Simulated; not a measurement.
# W2C monolayer under biaxial strain in the plane of the sheet

Aim: how do the optical modes of W2C monolayer shift and split under this strain?

Method: DFT PBE, scalar-relativistic, plane waves, PAW; PAW set soft_1.

### 1. The structure

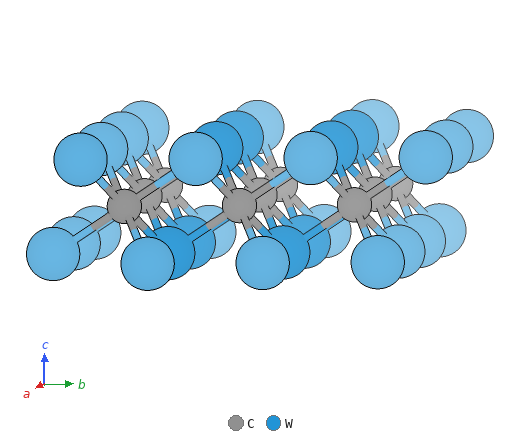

The starting structure, seen slightly off an axis (carbon grey, tungsten blue). 2×2×1 cells are drawn. Some periodic images of atoms are drawn too.

The cell holds 3 atoms: 1 C and 2 W. Its edges and angles: a = 2.900 Å, b = 2.900 Å, c = 28.600 Å, α = 90.0°, β = 90.0°, γ = 120.0°. Vacuum lies along c. The height across the vacuum is the one that the program set for its solve, not the one typed.

### 2. A rough relaxation first

The start is far from rest, so a relaxation with loose tolerances brings it close first. The program lengthens the typed cell of 20.0 Å along the normal to 28.6 Å, as its cut-off of the electrostatics needs, and moves no atom.

Contents of input.yaml:

```yaml
crystal:
  lattice:
    - [2.9, 0.0, 0.0]
    - [-1.45, 2.51147, 0.0]
    - [0.0, 0.0, 20.0]
  atoms:
    - { symbol: C, position: [0.0, 0.0, 0.5] }
    - { symbol: W, position: [0.333333, 0.666667, 0.56] }
    - { symbol: W, position: [0.666667, 0.333333, 0.44] }
  periodic: [true, true, false]
kpoints:
  mp_grid: { grid: [9, 9, 1] }
hamiltonian:
  xc: pbe
  pseudopotentials: { kind: paw, paw: { folder: soft_1 } }
scf:
  occupations: { method: gaussian, width: 0.1 }
output:
  forces: true
  stress: true
  eigenvalues: true
relax:
  adjacent_minimum: "off"
  f_tol: 0.05
  max_steps: 80
  cell: { stress_2d_tol: 0.02 }
```

Run with:

```
dft run input.yaml --threads 4 --pin off --max-ram 16384MiB --backend cpu --events-out ev --progress --plain --runs-dir out
```

Numbers of over 12 decimals in the logs are rounded to 6 here.

Log:

```text
[...]
F+E_penalty+E_count = -21019.73371604 eV   max|allowed force component| = 1.295e-3 eV/Å   (the final SCF, on the basis selected at the relaxed cell)
  cell:  # Å, volume = 203.6850 Å³
    - [2.867683, 0, 0]
    - [-1.433842, 2.483487, 0]
    - [0, 0, 28.6]
  atoms:
    - { symbol: C, position: [0, 0, 0.349650] }
    - { symbol: W, position: [0.333333, 0.666667, 0.396291] }
    - { symbol: W, position: [0.666667, 0.333333, 0.303010] }
[key lines of the parts left out:]
SCF converged after 7 iterations
Free energy (F): -21019.733716 eV
Fermi energy:    -5.190260 eV
P = ½ c Tr σ = -0.0046 N/m
```

The job ended after 13 s (4 threads of Arm Neoverse V2, shared host; peak memory 0.47 GiB; 45 s of CPU time).

Step by step:

```
step  energy less that of the first step (eV)  largest force component (eV/Å)  volume (Å³)
   1                                   0.0000                          1.4053       208.30
   2                                  -0.0969                          0.2490       218.72
   3                                  -0.1108                          0.2106       215.36
   4                                  -0.1339                          0.8797       202.83
   5                                  -0.1566                          0.4684       206.48
   6                                  -0.1765                          0.3425       204.56
   7                                   0.3718                          2.0833       188.32
   8                                  -0.1836                          0.0756       203.70
   9                                  -0.1839                          0.0026       203.56
  10                                  -0.1839                          0.0009       203.73
  11                                  -0.1839                          0.0014       203.69
 12*                                  -0.1831                          0.0013       203.69
```

Relaxation steps marked * repeat the geometry before them on a plane-wave basis chosen anew for their cell, so energy and pressure can jump there. Relaxation step 7 was tried and not accepted.

The run keeps the 12 symmetry operations that it works with, so distortions that break them were not tested.

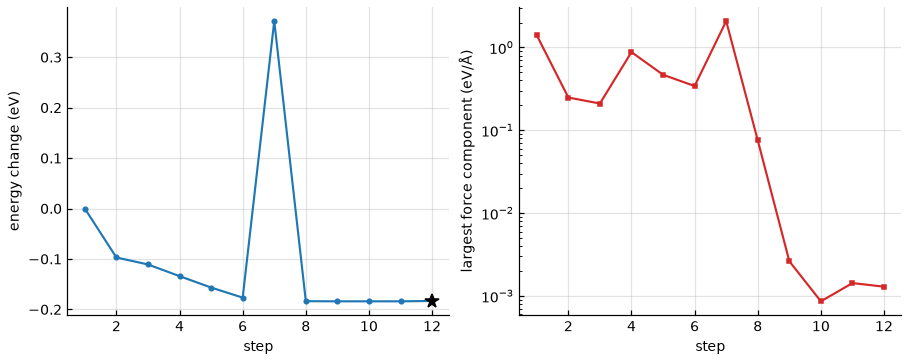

Energy and largest force along the relaxation. Stars mark steps on a basis chosen anew.

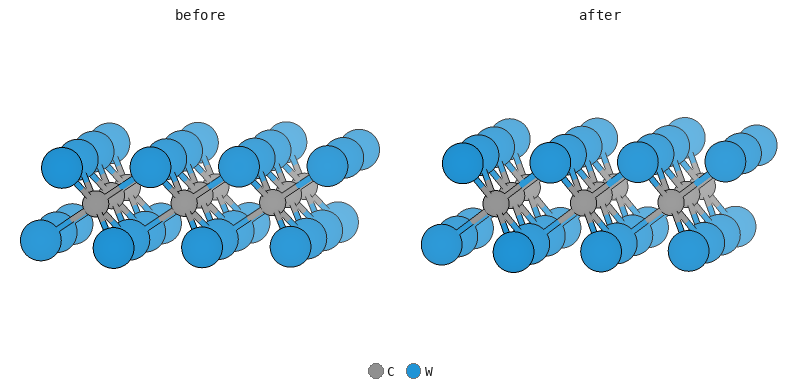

Before and after, at one scale.

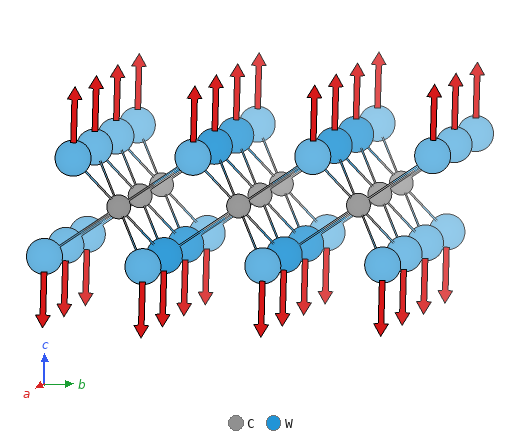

Displacements in the relaxation, exaggerated, measured against the changing cell; the longest in the cell stands for 0.13 Å. 2×2×1 cells are drawn. Some periodic images of atoms are drawn too.

```
cell as run  before  after  change
      a (Å)   2.900  2.868  -1.1 %
      b (Å)   2.900  2.868  -1.1 %
```

The atoms that moved most (Å, along periodic axes as changes of fractional coordinates times the final cell, across vacuum about the mean position):

```
atom     dx     dy      dz  length
  W3  0.000  0.000  -0.134   0.134
  W2  0.000  0.000   0.134   0.134
```

The relaxed structure:

```
C W
1.0
     2.86768    0.00000    0.00000
    -1.43384    2.48349    0.00000
     0.00000    0.00000   28.60000
C W
1 2
Direct
  0.00000 0.00000 0.34965
  0.33333 0.66667 0.39629
  0.66667 0.33333 0.30301
```

Numbers from this step:

| Item | Value |
| --- | --- |
| gap on the k-mesh | 0 eV |
| area per atom | 2.374 Å² |

The relaxation ends with a largest force component of 0.0013 eV/Å.

### 3. Bringing the structure to rest

Harmonic phonons are second derivatives at a point where the forces vanish, and they are wanted at zero stress, so atoms and cell are relaxed first.

Contents of input.yaml:

```yaml
crystal:
  lattice:
    - [2.8676834885, 0.0, 0.0]
    - [-1.4338417442, 2.483486751, 0.0]
    - [0.0, 0.0, 28.6]
  atoms:
    - { symbol: C, position: [0.0, 0.0, 0.3496503497] }
    - { symbol: W, position: [0.3333333333, 0.6666666667, 0.3962911893] }
    - { symbol: W, position: [0.6666666667, 0.3333333333, 0.30300951] }
  periodic: [true, true, false]
kpoints:
  mp_grid: { grid: [18, 18, 1] }
hamiltonian:
  xc: pbe
  pseudopotentials: { kind: paw, paw: { folder: soft_1 } }
scf:
  occupations: { method: gaussian, width: 0.1 }
output:
  forces: true
  stress: true
  eigenvalues: true
  write_density: true
  write_potential: true
  elf: true
  volumetric_format: npy
relax:
  adjacent_minimum: "off"
  f_tol: 0.005
  max_steps: 80
  cell: { stress_2d_tol: 0.02 }
```

Log:

```text
[...]
Crystal: 3 atoms, lattice volume = 203.685 Å³
Basis set: ecut = 420 eV, 3983 PW (Γ), exchange–correlation on 40×40×384 points (8 copies of the dense FFT grid, shifted against one another)
Bands: 20, of which v1, the nominal top of the filled ones, is band 16 counted from 1 (15 counted from 0)
Symmetry: 12 space group operations
[...]
k-points: 37 of 324
[...]
SCF iter   1: F=—  HF=-21022.477126 eV  |F-HF|=—  |Δ(HF+E_count)|=         —  Δρ=5.42e-2  dr2=1.35e1  ethr=3.10e-3  ⟨swp⟩=11.6  Hψ=6109  notcnv=0
[...]
SCF iter   9: F=-21019.724581 eV  HF=-21019.724581 eV  |F-HF|=2.72e-8  |Δ(HF+E_count)|=   1.33e-8  Δρ=2.67e-6  dr2=1.06e-8  ethr=3.13e-10  ⟨swp⟩=23.4  Hψ=10114  notcnv=0
SCF 1 converged in 9 iterations: F = -21019.724581 eV  dr2 = 1.06e-8
[...]
relax step   1: F+E_penalty+E_count = -21019.72458130 eV  Δ(F+E_penalty+E_count) = +0.000e0 eV  max|allowed force component| = 9.976e-2 eV/Å  Δτ_max = 0.0000 Å  P = +0.279 N/m  Ω = 203.685 Å³  fix = [c, alpha, beta]  reactions: c +0.000 N/m  (9 SCF iters, dr2 threshold 1.00e-7 eV, accepted)
Crystal: 3 atoms, lattice volume = 205.053 Å³
Basis set: ecut = 420 eV, 3995 PW (Γ), exchange–correlation on 40×40×384 points (8 copies of the dense FFT grid, shifted against one another)
[...]
SCF iter   5: F=-21019.725786 eV  HF=-21019.725786 eV  |F-HF|=1.73e-7  |Δ(HF+E_count)|=   5.68e-7  Δρ=6.25e-6  dr2=1.12e-7  ethr=9.37e-10  ⟨swp⟩=21.2  Hψ=10042  notcnv=0
SCF 2 converged in 5 iterations: F = -21019.725786 eV  dr2 = 1.12e-7
relax step   2: F+E_penalty+E_count = -21019.72578578 eV  Δ(F+E_penalty+E_count) = -1.204e-3 eV  max|allowed force component| = 4.403e-2 eV/Å  Δτ_max = 0.0108 Å  P = -0.337 N/m  Ω = 205.053 Å³  energy of the carried Pulay correction = -2.510e-4 eV  fix = [c, alpha, beta]  reactions: c -0.000 N/m  (5 SCF iters, dr2 threshold 3.00e-7 eV, accepted)
Crystal: 3 atoms, lattice volume = 204.610 Å³
[...]
SCF iter   5: F=-21019.725609 eV  HF=-21019.725609 eV  |F-HF|=1.54e-8  |Δ(HF+E_count)|=   1.57e-7  Δρ=5.73e-6  dr2=7.63e-8  ethr=5.54e-10  ⟨swp⟩=23.1  Hψ=9408  notcnv=0
SCF 3 converged in 5 iterations: F = -21019.725609 eV  dr2 = 7.63e-8
relax step   3: F+E_penalty+E_count = -21019.72560883 eV  Δ(F+E_penalty+E_count) = +1.769e-4 eV  max|allowed force component| = 7.888e-2 eV/Å  Δτ_max = 0.0048 Å  P = +0.537 N/m  Ω = 204.610 Å³  energy of the carried Pulay correction = -1.698e-4 eV  fix = [c, alpha, beta]  (5 SCF iters, dr2 threshold 1.77e-7 eV, rejected (line search))
[...]
relax step   4: F+E_penalty+E_count = -21019.72596330 eV  Δ(F+E_penalty+E_count) = -1.775e-4 eV  max|allowed force component| = 6.332e-4 eV/Å  Δτ_max = 0.0015 Å  P = -0.001 N/m  Ω = 204.856 Å³  energy of the carried Pulay correction = -2.149e-4 eV  fix = [c, alpha, beta]  reactions: c -0.000 N/m  (9 SCF iters, accepted)
[...]
SCF iter   6: F=-21019.726173 eV  HF=-21019.726173 eV  |F-HF|=0.00e0  |Δ(HF+E_count)|=   1.74e-9  Δρ=1.11e-8  dr2=1.74e-13  ethr=1.00e-12  ⟨swp⟩=14.2  Hψ=5637  notcnv=0
SCF 5 converged in 6 iterations: F = -21019.726173 eV  dr2 = 1.74e-13
relax step   5: F+E_penalty+E_count = -21019.72617260 eV  Δ(F+E_penalty+E_count) = -2.093e-4 eV  max|allowed force component| = 6.602e-4 eV/Å  Δτ_max = 0.0000 Å  P = +0.002 N/m  Ω = 204.856 Å³  fix = [c, alpha, beta]  reactions: c +0.000 N/m  stress off target by 2.27e-3 N/m on what of the cell is left free  SCF on the basis re-selected at this cell (its energy is not comparable with the rows above)  (6 SCF iters)
basis re-selected at this cell: Δ(F+E_penalty+E_count) = -2.093e-4 eV, ΔP = +0.004 N/m vs the last step (what re-selecting the basis moved, of the pressure what is left beyond the Pulay correction that the steps carried, after the strain that the cell walked since its last selection, with what the two solves' SCF thresholds leave and, on support functions, any second-order correction that the steps lacked; it is no m [...]
SCF converged after 6 iterations
Free energy (F): -21019.726173 eV
[...]
Internal energy: -21019.719601 eV  (E = F + TS)
E sigma→0 (E₀):  -21019.722887 eV
Entropy (-TS):   -0.006572 eV (-2.191 meV/atom)
Fermi energy:    -5.195853 eV
[...]
--- Forces (eV/Å), atoms counted from 1 ---
  atom   1  C      0.00000000     0.00000000     0.00000000
  atom   2  W      0.00000000     0.00000000    -0.00066017
  atom   3  W      0.00000000    -0.00000000     0.00066017
  max |Σ_I F_I| component: 1.08e-19 eV/Å
--- 2D stress c σ (N/m, compression-positive) ---
        0.002272      -0.000000      -0.000000
       -0.000000       0.002272      -0.000000
       -0.000000      -0.000000       0.000000
  P = ½ c Tr σ = 0.0023 N/m
--- Band table (eV; the first three rows and the last of 37) ---
  k-point 0: bands = [... 12 lower, -8.9202, -6.2010, -6.1390, -5.9977, -5.9977, -3.9454, -3.9454, -3.5807]
  k-point 1: bands = [... 12 lower, -8.8373, -6.3049, -6.1632, -6.0588, -5.8935, -4.2779, -4.1204, -3.5259]
  k-point 2: bands = [... 12 lower, -8.6539, -6.6438, -6.5185, -5.9016, -5.5863, -4.5188, -4.3056, -3.5053]
  k-point 36: bands = [... 12 lower, -6.7130, -6.6241, -6.6241, -5.9627, -3.4762, -3.4762, -2.2677, -2.2677]
--- Relaxed structure (4 steps of the walk, 3 accepted, 1 SCFs on fresh bases) ---
[...]
cell:  # Å, volume = 204.8560 Å³
    - [2.875915, -2.895051341474056e-11, 0]
    - [-1.437957, 2.490615, 0]
    - [0, 0, 28.6]
  atoms:
    - { symbol: C, position: [0, 0, 0.349650] }
    - { symbol: W, position: [0.333333, 0.666667, 0.395861] }
    - { symbol: W, position: [0.666667, 0.333333, 0.303440] }
```

Wall time 14 s (4 threads); peak memory 0.55 GiB; 52 s of CPU time.

The steps of the relaxation:

```
step  energy less that of the first step (eV)  largest force component (eV/Å)  volume (Å³)
   1                                   0.0000                          0.0998       203.69
   2                                  -0.0012                          0.0440       205.05
   3                                  -0.0010                          0.0789       204.61
   4                                  -0.0014                          0.0006       204.86
  5*                                  -0.0016                          0.0007       204.86
```

Relaxation steps marked * repeat the geometry before them on a plane-wave basis chosen anew for their cell, so energy and pressure can jump there. Relaxation step 3 was tried and not accepted.

Forces are held to the 12 operations that the run works with; a distortion that breaks them can't arise in this run.

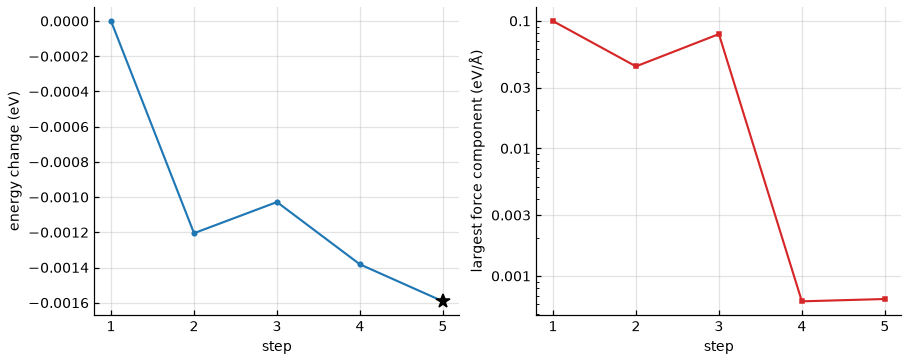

Energy and largest force along the relaxation. Stars mark steps on a basis chosen anew.

```
cell as run  before  after  change
      a (Å)   2.868  2.876  +0.3 %
      b (Å)   2.868  2.876  +0.3 %
```

The atoms that moved most (Å, along periodic axes as changes of fractional coordinates times the final cell, across vacuum about the mean position):

```
atom     dx     dy      dz  length
  W3  0.000  0.000   0.012   0.012
  W2  0.000  0.000  -0.012   0.012
```

The relaxed structure:

```cif
data_structure
_symmetry_space_group_name_H-M 'P 1'
_symmetry_Int_Tables_number 1
_cell_length_a 2.8759
_cell_length_b 2.8759
_cell_length_c 28.6000
_cell_angle_alpha 90.000
_cell_angle_beta 90.000
_cell_angle_gamma 120.000
_cell_volume 204.86
loop_
_atom_site_label
_atom_site_type_symbol
_atom_site_fract_x
_atom_site_fract_y
_atom_site_fract_z
_atom_site_occupancy
C1 C 0.00000 0.00000 0.34965 1
W2 W 0.33333 0.66667 0.39586 1
W3 W 0.66667 0.33333 0.30344 1
```

Numbers from this step:

* area per atom: 2.388 Å²

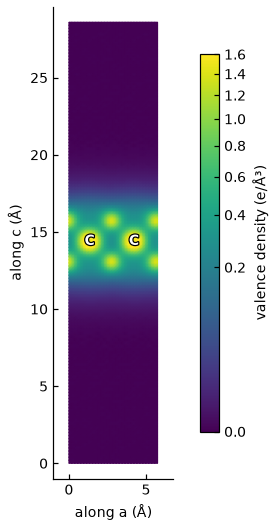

Valence density in the ac plane at fractional y = 0.000, with atoms of C within 0.2 Å of it. It is the smooth field of the valence electrons, not physical close to the nuclei. The map starts off the cell's origin, so that atoms lie inside it. The colour scale is stretched toward low values.

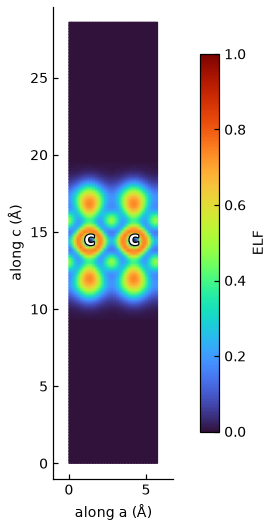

ELF in the ac plane at fractional y = 0.000, with atoms of C within 0.2 Å of it. It is the smooth field of the valence electrons, not physical close to the nuclei. The map starts off the cell's origin, so that atoms lie inside it.

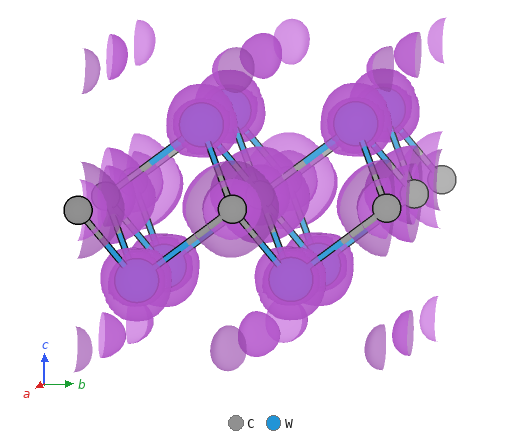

Surface of ELF = 0.68. 2×2×1 cells are drawn.

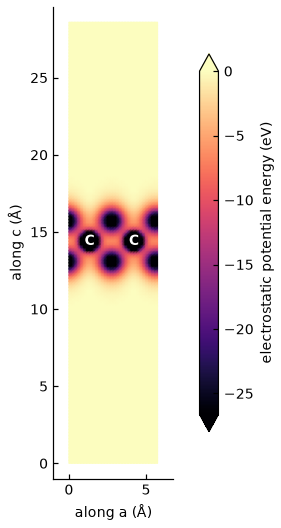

Electrostatic potential energy in the ac plane at fractional y = 0.000, with atoms of C within 0.2 Å of it. With pseudopotentials it is smooth inside the atoms' cores, unlike the true potential. The map starts off the cell's origin, so that atoms lie inside it.

### 4. Tight relaxation

Phonons need small forces and stress, so the relaxation is finished with tight tolerances on 18×18×1 k points.

input.yaml, the sections that differ from step 3:

```yaml
crystal:
  lattice:
    - [2.8759148735, 0.0, 0.0]
    - [-1.4379574367, 2.4906153396, 0.0]
    - [0.0, 0.0, 28.6]
  atoms:
    - { symbol: C, position: [0.0, 0.0, 0.3496503497] }
    - { symbol: W, position: [0.3333333333, 0.6666666667, 0.3958610349] }
    - { symbol: W, position: [0.6666666667, 0.3333333333, 0.3034396644] }
  periodic: [true, true, false]
scf:
  occupations: { method: methfessel_paxton, width: 0.2 }
relax:
  adjacent_minimum: "off"
  f_tol: 0.001
  max_steps: 60
  cell: { stress_2d_tol: 0.002 }
# kpoints, hamiltonian, output: as in step 3
```

Log:

```text
[...]
Crystal: 3 atoms, lattice volume = 204.856 Å³
Basis set: ecut = 420 eV, 3995 PW (Γ), exchange–correlation on 40×40×384 points (8 copies of the dense FFT grid, shifted against one another)
Bands: 20, of which v1, the nominal top of the filled ones, is band 16 counted from 1 (15 counted from 0)
Symmetry: 12 space group operations
[...]
k-points: 37 of 324
[...]
--- Relaxed structure (4 steps of the walk, 3 accepted, 1 SCFs on fresh bases) ---
[...]
cell:  # Å, volume = 204.5731 Å³
    - [2.873928, -2.884764195148108e-11, 0]
    - [-1.436964, 2.488895, 0]
    - [0, 0, 28.6]
  atoms:
    - { symbol: C, position: [0, 0, 0.349650] }
    - { symbol: W, position: [0.333333, 0.666667, 0.395966] }
    - { symbol: W, position: [0.666667, 0.333333, 0.303335] }
[key lines of the parts left out:]
SCF converged after 6 iterations
Free energy (F): -21019.722798 eV
Fermi energy:    -5.200163 eV
P = ½ c Tr σ = -0.0009 N/m
```

It took 14 s on 4 threads; peak memory 0.55 GiB.

Little changed from the start: no atom moved by 0.005 Å and no cell edge by 0.1 %.

This step gave:

```yaml
area_per_atom: 2.384 Å²
```

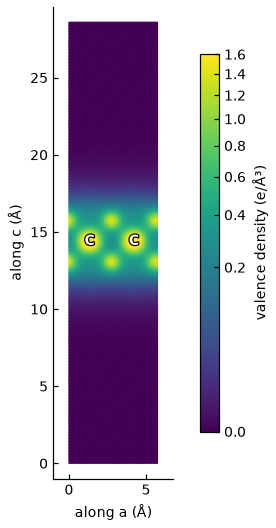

Valence density in the ac plane at fractional y = 0.000, with atoms of C within 0.2 Å of it. It is the smooth field of the valence electrons, not physical close to the nuclei. The map starts off the cell's origin, so that atoms lie inside it. The colour scale is stretched toward low values.

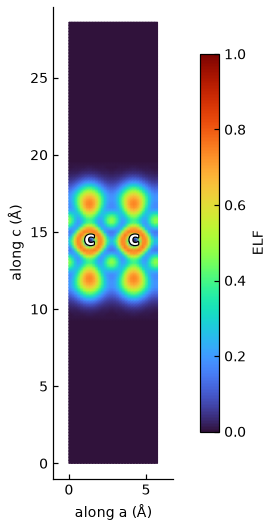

ELF in the ac plane at fractional y = 0.000, with atoms of C within 0.2 Å of it. It is the smooth field of the valence electrons, not physical close to the nuclei. The map starts off the cell's origin, so that atoms lie inside it.

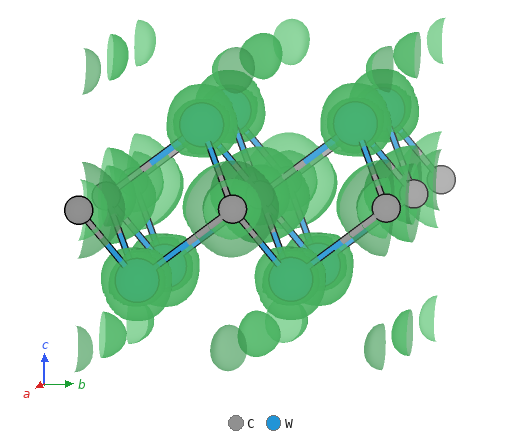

Surface of ELF = 0.68. 2×2×1 cells are drawn.

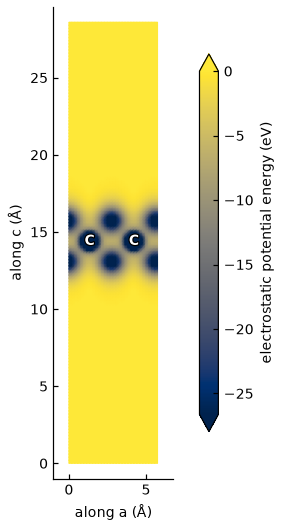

Electrostatic potential energy in the ac plane at fractional y = 0.000, with atoms of C within 0.2 Å of it. With pseudopotentials it is smooth inside the atoms' cores, unlike the true potential. The map starts off the cell's origin, so that atoms lie inside it.

The largest force component left is 0.010 meV/Å, within the tolerances set.

[end of part 1 of 3]

[Logs are printed without paths, hosts, clocks, repeated set-up lines and the standing remarks that a program may print on its own settings, such as how far it seeks lower states.]

[Hosts, paths, dates, database ids (printed as entryN), source tags and the programs' standing remarks are cut or masked in the printed files.]
